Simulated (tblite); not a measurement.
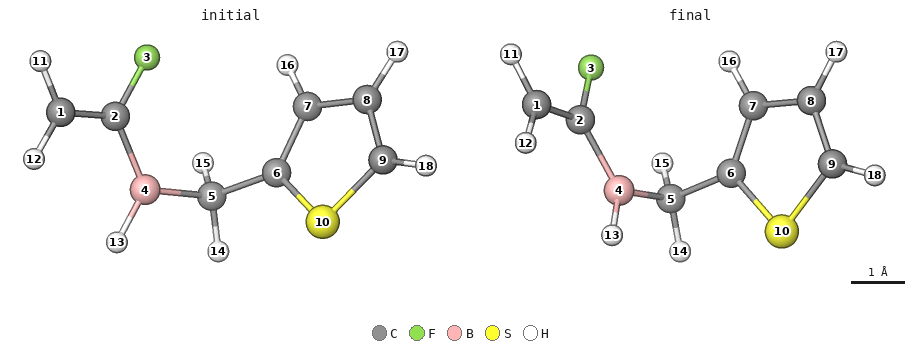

The structure of C7H8BFS before (left) and after (right) a relaxation, at one scale.

The picture is a ball-and-stick view, seen at a tilt.

Theory: GFN2-xTB geometry optimisation, gas phase (tblite 0.8.0). 

> Summarise the run.

The largest move after the best rigid fit is that of H13, 0.83 Å. Largest moves by element: H 0.83 Å, F 0.73 Å, C 0.37 Å, S 0.32 Å, B 0.27 Å. Among the contacts that change: B4–C6 2.535 → 2.196 Å, C6–S10 1.689 → 1.740 Å, C9–S10 1.686 → 1.718 Å, C8–C9 1.391 → 1.358 Å. Bond angles that change, for instance: B4–C5–C6 110.9° → 91.3°, B4–C5–H15 108.7° → 116.4°, B4–C5–H14 109.9° → 117.0°. Among other motions, torsion angles change about B4–C5 by about 25°. After 116 geometry steps the energy has fallen by 0.303 eV.

The GFN2-xTB geometry optimisation behind this (18 atoms in its input) took 0.95 s of wall time on one thread of Arm Neoverse V1, with a peak memory of 0.24 GiB. The host was shared, so the time is rough.
